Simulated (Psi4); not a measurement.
# triplet C2H5Br at 4 levels

Aim: a comparison of 4 runs (UB3LYP/6-31G*, UBHLYP/6-31G*, UCAM-B3LYP/6-31G*, UM06-2X/6-31G*) of triplet C2H5Br. 

Program for the calculation: Psi4 1.11.

1 further run of the same task is left out (set aside as unsound or not needed).

## (1) Starting point

C2H5Br has 8 atoms, charge 0, and is taken as a triplet. SMILES of the parent species: `CCBr`. Geometry: relaxed at PBE0-D4/def2-TZVP. That shape belongs to the parent species and isn't relaxed for this state.

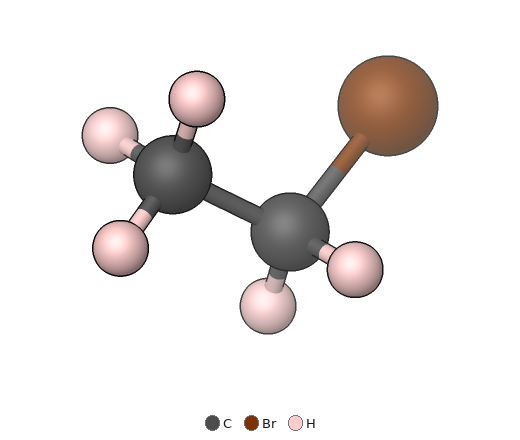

The structure, seen from a chosen angle (carbon dark grey, bromine brown, hydrogen pink).

## (2) Energy and forces at UB3LYP/6-31G(d) (spherical functions) (run 1)

The input, c2h5br.dat:

```
memory 1600 mb

molecule {
  0 3
  C     -0.429100     0.590100    -0.328800
  C      0.243000    -0.639200     0.222500
  Br     1.994500    -0.223400     0.972400
  H     -1.406200     0.316400    -0.739300
  H      0.162900     1.040400    -1.126700
  H     -0.582800     1.339300     0.449000
  H      0.428800    -1.390300    -0.542500
  H     -0.318900    -1.090600     1.037600
  symmetry c1
}

set reference uks
set puream true
set e_convergence 1e-09
set d_convergence 1e-08
set scf_type pk
set dft_radial_points 99
set dft_spherical_points 590
set maxiter 200

e_tot, wfn = gradient("b3lyp/6-31G*", return_wfn=True)
oeprop(wfn, "LOWDIN_CHARGES", "MULLIKEN_CHARGES", "QUADRUPOLE")
```

Started as:

```
$ psi4 -n 1 c2h5br.dat c2h5br.out
```

c2h5br.out:

```text
[...]
  Running in c1 symmetry.
[...]
  Nuclear repulsion =  164.590838582925386
[...]
  Multiplicity = 3
[...]
  Nalpha       = 27
  Nbeta        = 25
[...]
    Number of basis functions: 70
[...]
   @UKS iter   1: -2652.38964203498790   -1.16565e+00   2.21865e-02 ADIIS/DIIS
[...]
   @UKS iter  14: -2652.88683766241638   -7.27596e-12   9.74406e-09 DIIS
[...]
   @S^2 Observed:                2.003294893E+00
[...]
  @UKS Final Energy: -2652.88683766241638
   => Energetics <=
    Nuclear Repulsion Energy =            164.5908385829253859
    One-Electron Energy =               -4013.5508326721674166
    Two-Electron Energy =                1279.8248303741263499
    DFT Exchange-Correlation Energy =     -83.7516739473008442
    Empirical Dispersion Energy =           0.0000000000000000
    VV10 Nonlocal Energy =                  0.0000000000000000
    Total Energy =                      -2652.8868376624163830
[...]
  -Total Gradient:
     Atom            X                  Y                   Z
    ------   -----------------  -----------------  -----------------
       1        0.009046434715     0.008291755335     0.002697139135
       2        0.100835532536     0.007359666142     0.046320191888
       3       -0.116486828357    -0.024240675203    -0.050519367251
       4        0.003755191242    -0.006243530572     0.002960740558
       5       -0.002115468472    -0.002767475070     0.003340614902
       6        0.000753682056    -0.003915508670    -0.002711678146
       7       -0.000329720736     0.011734832351     0.004097709698
       8        0.004542596875     0.009780598517    -0.006184614772
[...]
 Multipole Moments:
 ------------------------------------------------------------------------------------
     Multipole            Electronic (a.u.)      Nuclear  (a.u.)        Total (a.u.)
 ------------------------------------------------------------------------------------
 L = 1.  Multiply by 2.5417464519 to convert [e a0] to [Debye]
 Dipole X            :         12.7760273          -13.1011486           -0.3251214
 Dipole Y            :         -1.5756774            1.4606994           -0.1149780
 Dipole Z            :          6.3445880           -6.4766442           -0.1320561
 Magnitude           :                                                    0.3692731
 L = 2.  Multiply by 1.3450342976 to convert [e a0^2] to [Debye ang]
 Quadrupole XX       :       -232.1635411          207.0569158          -25.1066253
 Quadrupole XY       :         33.0949231          -33.1419339           -0.0470107
[...]
  Mulliken Charges: (a.u.)
   Center  Symbol    Alpha    Beta     Spin     Total
       1     C     3.20014  3.22722 -0.02707 -0.42736
       2     C     3.53054  2.92030  0.61024 -0.45085
       3    BR    18.10547 16.78978  1.31569  0.10475
       4     H     0.43230  0.41860  0.01370  0.14910
       5     H     0.43395  0.42083  0.01312  0.14522
       6     H     0.43395  0.42083  0.01313  0.14522
       7     H     0.43183  0.40121  0.03061  0.16696
       8     H     0.43181  0.40123  0.03058  0.16696
   Total alpha = 27.00000, Total beta = 25.00000, Total charge = -0.00000
[...]
```

Wall time 24 s (1 thread of Intel Xeon Platinum 8488C (Sapphire Rapids), shared host); peak memory 0.98 GiB.

## (3) Energy and gradient at UBHLYP/6-31G(d) (spherical functions) (run 2)

The input, job.dat:

```
memory 1.6 GB

molecule m {
  0 3
  C
  C 1 1.505599
  Br 2 1.950126 1 111.57076
  H 1 1.094599 2 109.36859 3 179.99616
  H 1 1.090816 4 108.26178 2 121.38375
  H 1 1.090824 5 108.33127 4 -117.19082
  H 2 1.088071 1 112.48287 5 -57.6582
  H 2 1.088063 7 109.17767 1 125.60797
  symmetry c1
}

set {
  basis 6-31G*
  reference uks
  puream true
  e_convergence 1e-09
  d_convergence 1e-08
  scf_type pk
  dft_radial_points 99
  dft_spherical_points 590
  maxiter 200
}

e_tot, wfn = gradient('bhhlyp', return_wfn=True)
oeprop(wfn, 'LOWDIN_CHARGES', 'MULLIKEN_CHARGES', 'QUADRUPOLE', title='BHHLYP')
```

Started as:

```
$ psi4 job.dat job.out -n 1
```

job.out, cut to the lines that bear on the results:

```text
[...]
  Running in c1 symmetry.
[...]
  Nuclear repulsion =  164.590843058370780
[...]
  Multiplicity = 3
[...]
  Nalpha       = 27
  Nbeta        = 25
[...]
    Number of basis functions: 70
[...]
   @UKS iter   1: -2652.45439281076733   -1.46082e+00   1.93823e-02 ADIIS/DIIS
[...]
   @UKS iter  14: -2652.79041728575339   -1.36424e-12   6.76725e-09 DIIS
[...]
   @S^2 Observed:                2.006144817E+00
[...]
  @UKS Final Energy: -2652.79041728575339
   => Energetics <=
    Nuclear Repulsion Energy =            164.5908430583707798
    One-Electron Energy =               -4013.6961088777134137
    Two-Electron Energy =                1249.4603663922468968
    DFT Exchange-Correlation Energy =     -53.1455178586580743
    Empirical Dispersion Energy =           0.0000000000000000
    VV10 Nonlocal Energy =                  0.0000000000000000
    Total Energy =                      -2652.7904172857538470
[...]
  -Total Gradient:
     Atom            X                  Y                   Z
    ------   -----------------  -----------------  -----------------
       1       -0.000011600018    -0.011207642518     0.000225653109
       2        0.000008983939    -0.111289218216     0.053867299753
       3        0.000000772726     0.124511854191    -0.051870937703
       4       -0.000001143086     0.005254101213     0.005513283357
       5       -0.001430515518    -0.000463511692     0.000328987545
       6        0.001435589478    -0.000466965166     0.000332404954
       7        0.000628876228    -0.003168026058    -0.004201427341
       8       -0.000630963708    -0.003171392590    -0.004194466990
[...]
 Multipole Moments:
 ------------------------------------------------------------------------------------
     Multipole            Electronic (a.u.)      Nuclear  (a.u.)        Total (a.u.)
[...]
  Mulliken Charges: (a.u.)
   Center  Symbol    Alpha    Beta     Spin     Total
       1     C     3.21304  3.24690 -0.03385 -0.45994
       2     C     3.55698  2.92813  0.62885 -0.48510
       3    BR    18.10643 16.75874  1.34769  0.13483
       4     H     0.42694  0.41198  0.01496  0.16108
       5     H     0.42795  0.41834  0.00961  0.15371
       6     H     0.42795  0.41835  0.00961  0.15370
       7     H     0.42036  0.40878  0.01158  0.17086
       8     H     0.42035  0.40879  0.01156  0.17086
   Total alpha = 27.00000, Total beta = 25.00000, Total charge = -0.00000
[...]
```

It took 22 s on 1 thread of Intel Xeon Platinum 8488C (Sapphire Rapids), shared host; peak memory 0.98 GiB.

## (4) Energy and forces at UCAM-B3LYP/6-31G(d) (spherical functions) (run 3)

The input, calc.in:

```
memory 1.6 GB

molecule geom {
  0 3
  C     -0.429100     0.590100    -0.328800
  C      0.243000    -0.639200     0.222500
  Br     1.994500    -0.223400     0.972400
  H     -1.406200     0.316400    -0.739300
  H      0.162900     1.040400    -1.126700
  H     -0.582800     1.339300     0.449000
  H      0.428800    -1.390300    -0.542500
  H     -0.318900    -1.090600     1.037600
  symmetry c1
}

set globals {
  basis                6-31G*
  reference            uks
  puream               true
  e_convergence        1e-09
  d_convergence        1e-08
  scf_type             pk
  dft_radial_points    99
  dft_spherical_points 590
  maxiter              200
}

e, wfn = gradient('cam-b3lyp', return_wfn=True)
oeprop(wfn, 'WIBERG_LOWDIN_INDICES', 'MAYER_INDICES', 'MULLIKEN_CHARGES', title='CAM-B3LYP')
```

Started as:

```
$ psi4 -n 1 calc.in calc.out
```

calc.out, cut to the lines that bear on the results:

```text
[...]
  Running in c1 symmetry.
[...]
  Nuclear repulsion =  164.590838582925386
[...]
  Multiplicity = 3
[...]
  Nalpha       = 27
  Nbeta        = 25
[...]
    Number of basis functions: 70
[...]
   @UKS iter   1: -2652.55197294161098   -1.34308e+00   2.06976e-02 ADIIS/DIIS
[...]
   @UKS iter  14: -2652.92714412661417   -2.27374e-12   7.85025e-09 DIIS
[...]
   @S^2 Observed:                2.004151919E+00
[...]
  @UKS Final Energy: -2652.92714412661417
   => Energetics <=
    Nuclear Repulsion Energy =            164.5908385829253859
    One-Electron Energy =               -4013.4226008638456733
    Two-Electron Energy =                1276.5109341337999922
    DFT Exchange-Correlation Energy =     -80.6063159794936155
    Empirical Dispersion Energy =           0.0000000000000000
    VV10 Nonlocal Energy =                  0.0000000000000000
    Total Energy =                      -2652.9271441266141665
[...]
 Multipole Moments:
 ------------------------------------------------------------------------------------
     Multipole            Electronic (a.u.)      Nuclear  (a.u.)        Total (a.u.)
 ------------------------------------------------------------------------------------
 L = 1.  Multiply by 2.5417464519 to convert [e a0] to [Debye]
 Dipole X            :         12.8350534          -13.1011486           -0.2660953
 Dipole Y            :         -1.5630721            1.4606994           -0.1023727
 Dipole Z            :          6.3701361           -6.4766442           -0.1065080
 Magnitude           :                                                    0.3043531
[...]
  -Total Gradient:
     Atom            X                  Y                   Z
    ------   -----------------  -----------------  -----------------
       1        0.007775882872     0.008246901060     0.002102250326
       2        0.104795087971     0.011077861987     0.047493912254
       3       -0.116684690917    -0.025077382251    -0.050454924659
       4        0.002490877622    -0.006205940715     0.002355343752
       5       -0.001563190611    -0.002238462196     0.002466804348
       6        0.000528748757    -0.003075358150    -0.001942412421
       7       -0.000581974264     0.009402912406     0.003021925592
       8        0.003240891519     0.007869149968    -0.005042066094
[...]
  Mulliken Charges: (a.u.)
   Center  Symbol    Alpha    Beta     Spin     Total
       1     C     3.19916  3.22886 -0.02970 -0.42801
[...]
```

It took 34 s on 1 thread of Intel Xeon Platinum 8488C (Sapphire Rapids), shared host; peak memory 1 GiB.

## (5) Energy and forces at UM06-2X/6-31G(d) (spherical functions) (run 4)

The input, c2h5br.json:

```json
{
  "schema_name": "qcschema_input",
  "schema_version": 1,
  "molecule": {
    "schema_name": "qcschema_molecule",
    "schema_version": 2,
    "symbols": ["C", "C", "Br", "H", "H", "H", "H", "H"],
    "geometry": [-0.81088148, 1.11512739, -0.62134195, 0.45920345, -1.20791294, 0.42046406, 3.76905876, -0.42216482, 1.83756968, -2.65733288, 0.59790935, -1.39707452, 0.30783639, 1.96607106, -2.12915442, -1.10133239, 2.5309102, 0.84848703, 0.81031456, -2.62728623, -1.02517642, -0.60263366, -2.06093531, 1.96077983],
    "molecular_charge": 0,
    "molecular_multiplicity": 3,
    "fix_symmetry": "c1"
  },
  "driver": "gradient",
  "model": {
    "method": "m06-2x",
    "basis": "6-31G*"
  },
  "keywords": {
    "reference": "uks",
    "puream": true,
    "e_convergence": 1e-09,
    "d_convergence": 1e-08,
    "scf_type": "pk",
    "dft_radial_points": 99,
    "dft_spherical_points": 590,
    "maxiter": 200,
    "scf_properties": ["QUADRUPOLE", "WIBERG_LOWDIN_INDICES", "LOWDIN_CHARGES"]
  }
}
```

Started as:

```
$ psi4 --qcschema c2h5br.json -n 1 --memory 1600MB
```

stdout, cut to the lines that bear on the results:

```text
[...]
  Running in c1 symmetry.
[...]
  Nuclear repulsion =  164.590838577800611
[...]
  Multiplicity = 3
[...]
  Nalpha       = 27
  Nbeta        = 25
[...]
    Number of basis functions: 70
[...]
   @UKS iter   1: -2652.47261406102643   -1.40901e+00   1.99009e-02 DIIS/ADIIS
[...]
   @UKS iter  13: -2652.83443562956381   -4.09273e-12   7.14326e-09 DIIS
[...]
   @S^2 Observed:                2.005291275E+00
[...]
    Orbital Energies [Eh]
    ---------------------
    Alpha Occupied:
       1A   -485.340135     2A    -63.383128     3A    -57.211345
       4A    -57.206247     5A    -57.204281     6A    -10.524069
       7A    -10.516811     8A     -9.069097     9A     -6.898650
      10A     -6.882671    11A     -6.876808    12A     -2.908229
      13A     -2.904339    14A     -2.900279    15A     -2.889039
      16A     -2.888192    17A     -0.951625    18A     -0.830880
      19A     -0.693622    20A     -0.531846    21A     -0.513800
      22A     -0.456649    23A     -0.441034    24A     -0.422526
      25A     -0.397136    26A     -0.375148    27A     -0.116319
    Alpha Virtual:
[...]
  @UKS Final Energy: -2652.83443562956381
   => Energetics <=
    Nuclear Repulsion Energy =            164.5908385778006107
    One-Electron Energy =               -4014.3027563429354814
    Two-Electron Energy =                1246.0145459970290176
    DFT Exchange-Correlation Energy =     -49.1370638614581381
    Empirical Dispersion Energy =           0.0000000000000000
    VV10 Nonlocal Energy =                  0.0000000000000000
    Total Energy =                      -2652.8344356295638136
[...]
 Multipole Moments:
[...]
  -Total Gradient:
     Atom            X                  Y                   Z
    ------   -----------------  -----------------  -----------------
       1        0.008019847178     0.007175439748     0.002420454887
       2        0.105973023837     0.015257098700     0.047259972514
       3       -0.117014421933    -0.026295448297    -0.050380098139
       4        0.002088227380    -0.006138624111     0.002151988030
       5       -0.001872866893    -0.002059907050     0.002353627738
       6        0.000269616317    -0.002917096539    -0.002162154734
       7       -0.000604592655     0.008250959180     0.003144292968
       8        0.003154307096     0.006742751948    -0.004784766927
[...]
```

The result, in JSON:

```text
{
 "driver": "gradient",
 "model": {
  "method": "m06-2x",
  "basis": "6-31G*"
 },
 "success": true,
 "return_result": [0.008019847178286136, 0.0071754397480914, 0.002420454887355072, 0.10597302383698154, 0.01525709870038093, 0.04725997251428048, -0.11701442193259215, -0.026295448297191153, -0.0503800981385873, 0.0020882273804073703, -0.006138624111386295, 0.0021519880301176172, -0.0018728668927826125, -0.0020599070503678624, 0.0023536277376139947, 0.0002696163167442492, -0.0029170965385419967, -0.002162154734412683, -0.0006045926550357419, 0.008250959179552222, 0.0031442929682143766, 0.003154307096383799, 0.006742751947924716, -0.004784766926627673],
 "properties": {
  "calcinfo_nbasis": 70,
  "calcinfo_nmo": 70,
  "calcinfo_nalpha": 27,
  "calcinfo_nbeta": 25,
  "calcinfo_natom": 8,
  "nuclear_repulsion_energy": 164.5908385778006,
  "return_energy": -2652.834435629564,
  "return_gradient": [0.008019847178286136, 0.0071754397480914, 0.002420454887355072, 0.10597302383698154, 0.01525709870038093, 0.04725997251428048, -0.11701442193259215, -0.026295448297191153, -0.0503800981385873, 0.0020882273804073703, -0.006138624111386295, 0.0021519880301176172, -0.0018728668927826125, -0.0020599070503678624, 0.0023536277376139947, 0.0002696163167442492, -0.0029170965385419967, -0.002162154734412683, -0.0006045926550357419, 0.008250959179552222, 0.0031442929682143766, 0.003154307096383799, 0.006742751947924716, -0.004784766926627673],
  "scf_one_electron_energy": -4014.3027563429355,
  "scf_two_electron_energy": 1246.014545997029,
  "scf_xc_energy": -49.13706386145814,
  "scf_dipole_moment": [-0.21345364650040644, -0.09164850519315992, -0.08362856004516761],
  "scf_total_energy": -2652.834435629564,
  "scf_total_gradient": [0.008019847178286136, 0.0071754397480914, 0.002420454887355072, 0.10597302383698154, 0.01525709870038093, 0.04725997251428048, -0.11701442193259215, -0.026295448297191153, -0.0503800981385873, 0.0020882273804073703, -0.006138624111386295, 0.0021519880301176172, -0.0018728668927826125, -0.0020599070503678624, 0.0023536277376139947, 0.0002696163167442492, -0.0029170965385419967, -0.002162154734412683, -0.0006045926550357419, 0.008250959179552222, 0.0031442929682143766, 0.003154307096383799, 0.006742751947924716, -0.004784766926627673],
  "scf_iterations": 13
 }
}
```

It took 41 s on 1 thread of Intel Xeon Platinum 8488C (Sapphire Rapids), shared host; peak memory 1.1 GiB.

## (6) All runs side by side

```
run                                    level   energy (Eh)  dipole moment (D)  HOMO energy (eV)   ⟨S²⟩  wall time
  1      UB3LYP/6-31G* (spherical functions)  -2652.886838               0.94             -1.95  2.003       24 s
  2      UBHLYP/6-31G* (spherical functions)  -2652.790417               0.68             -3.24  2.006       22 s
  3  UCAM-B3LYP/6-31G* (spherical functions)  -2652.927144               0.77             -3.41  2.004       34 s
  4     UM06-2X/6-31G* (spherical functions)  -2652.834436               0.63             -3.17  2.005       41 s
```

## (7) Outcome

| quantity | value |
| --- | --- |
| run 4: total energy | -2652.83444 Eh |
| run 4: dipole moment | 0.63 D |
| run 4: HOMO energy (highest over α and β) | -3.17 eV |
| run 4: ⟨S²⟩ | 2.005 |
| run 4: largest force on an atom | 6.689 eV/Å |

In words: The dipole moment (its size) runs from 0.63 D (UM06-2X/6-31G*) to 0.94 D (UB3LYP/6-31G*). Totals of different functionals can't be ranked against each other. All runs together took 2 min, the longest 41 s.
